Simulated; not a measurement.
CH₆B₂O (SMILES CBBO)

Input file:

```
crystal:
  periodic: [false, false, false]
  atoms:
    - {symbol: C, position_ang: [-1.153958, 0.489237, -0.792666]}
    - {symbol: B, position_ang: [-0.171421, -0.587449, -0.235516]}
    - {symbol: B, position_ang: [0.800042, -0.386709, 1.121646]}
    - {symbol: O, position_ang: [2.062117, 0.114027, 1.192534]}
    - {symbol: H, position_ang: [-2.090024, 0.075107, -1.176809]}
    - {symbol: H, position_ang: [-1.365595, 1.336832, -0.138881]}
    - {symbol: H, position_ang: [-0.638871, 0.892222, -1.681652]}
    - {symbol: H, position_ang: [-0.137532, -1.639797, -0.824315]}
    - {symbol: H, position_ang: [0.350775, -0.722327, 2.193745]}
    - {symbol: H, position_ang: [2.427566, 0.377757, 0.344913]}
basis:
  gaussian: {orbitals: def2-TZVPP}
hamiltonian: {xc: pbe0, dispersion: d4}
output: {orbitals: {seedname: orbitals}}
```

Launched as:

```sh
dft run in.yaml --threads 2 --pin off --events-out ev --progress --plain --max-ram 4352MiB
```

Geometry: PBE0-D4/def2-TZVP.

Theory: RKS PBE0-D4/def2-TZVPP.

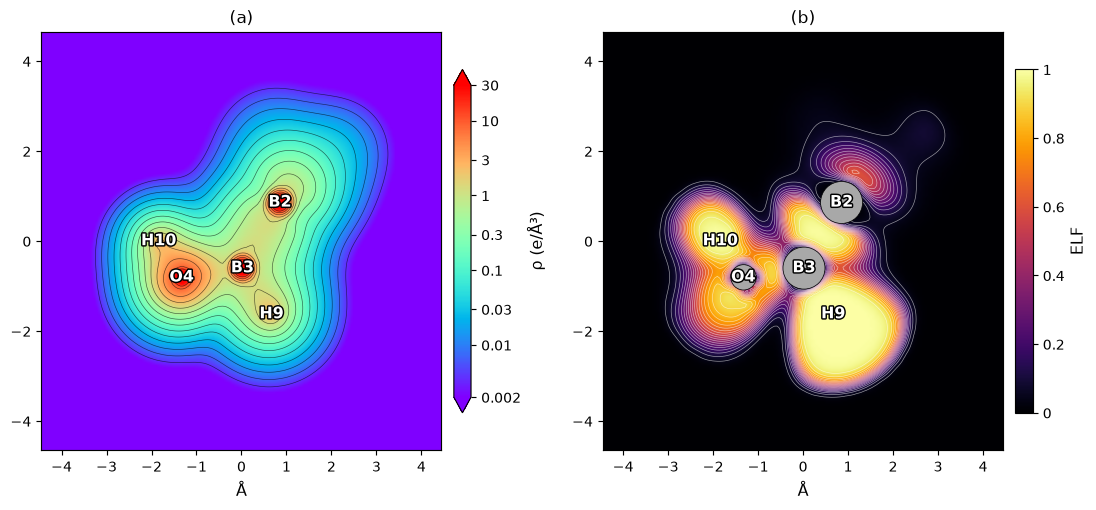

Figure 1. (a) total electron density; (b) electron localisation function on the plane of atoms O4, B3 and H9. Grey discs cover the atomic cores in the ELF map.

Question: Read the bonding off the picture.

Answer:
- Atoms in the plane: B, O and H.
- B–O (1.36 Å): ρ is about 2.1 e/Å³ halfway; the ELF peaks at about 0.90 between the atoms: a polar covalent bond.
- B–B (1.68 Å): the density is about 1.1 e/Å³ at the midpoint; the ELF peaks at about 1 between the atoms; a shared electron pair.
- O–H (0.96 Å): ρ is about 3.9 e/Å³ halfway; the ELF climbs to about 1 towards the hydrogen, as it does in any bond to H (a covalent bond by its length).
- B–H (1.21 Å): ρ at the midpoint is about 1.2 e/Å³; the ELF climbs to about 1 towards the hydrogen: an ordinary covalent bond to hydrogen.
- The ELF also peaks beside O4, away from the bonds: lone-pair regions.

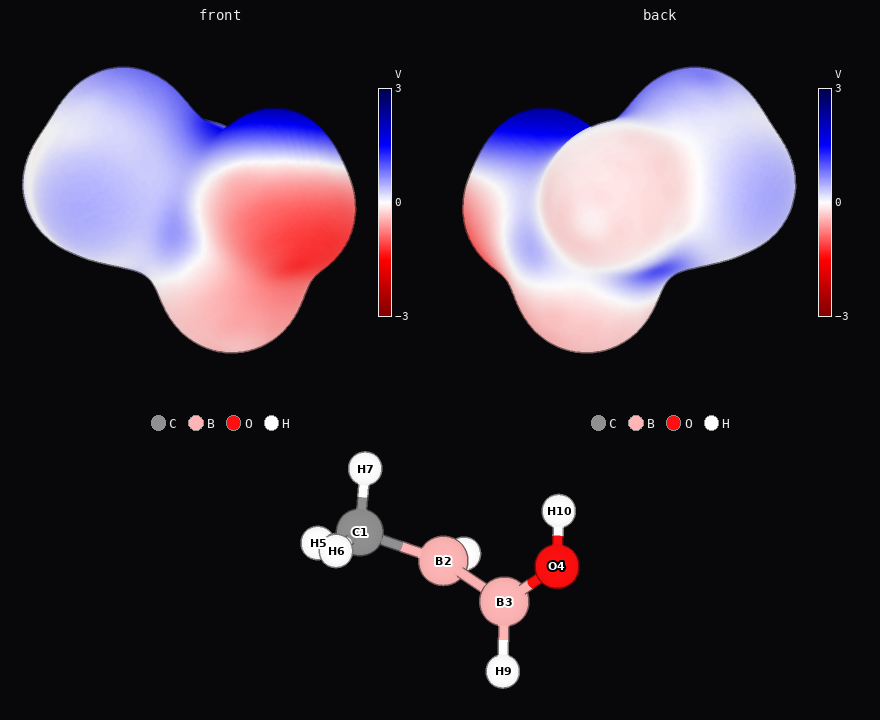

Figure 2. The electrostatic potential painted on the density surface at 0.001 e/bohr³, seen from the front and from behind; the colour scale runs from red (negative) to blue (positive). The bare structure is drawn below in the same view.

Question: Which sites attract a positive test charge, and which a negative one?

Answer: A positive charge is drawn to the negative regions and a negative charge to the positive ones. The most negative region (about −1.2 V, or −28 kcal/mol for a unit charge) lies over O4, the most positive (about +2.2 V, or +51 kcal/mol for a unit charge) over H10. O4 is a likely acceptor of a hydrogen bond.

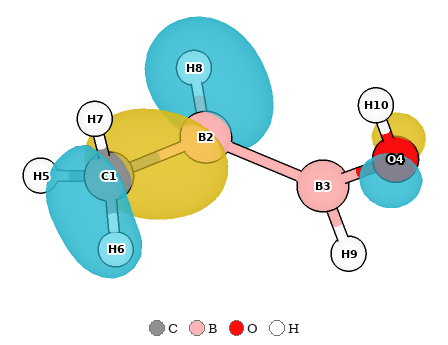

Figure 3. The HOMO−1 at ±0.2 Å⁻³ᐟ² (yellow and cyan are the two phases), seen from one side.

Question: Describe this orbital and give its energy.

Answer: It lies mainly on B2 (about 30 %), C1 (about 30 %), H8 (about 20 %), O4 (about 5 %) and H6 (about 5 %). Its energy is −9.26 eV.

Timing: the PBE0-D4/def2-TZVPP single point behind this (10 atoms in its input) took 2.2 s of wall time on 2 threads of Arm Neoverse V2. The host was shared, and the program was a development build.
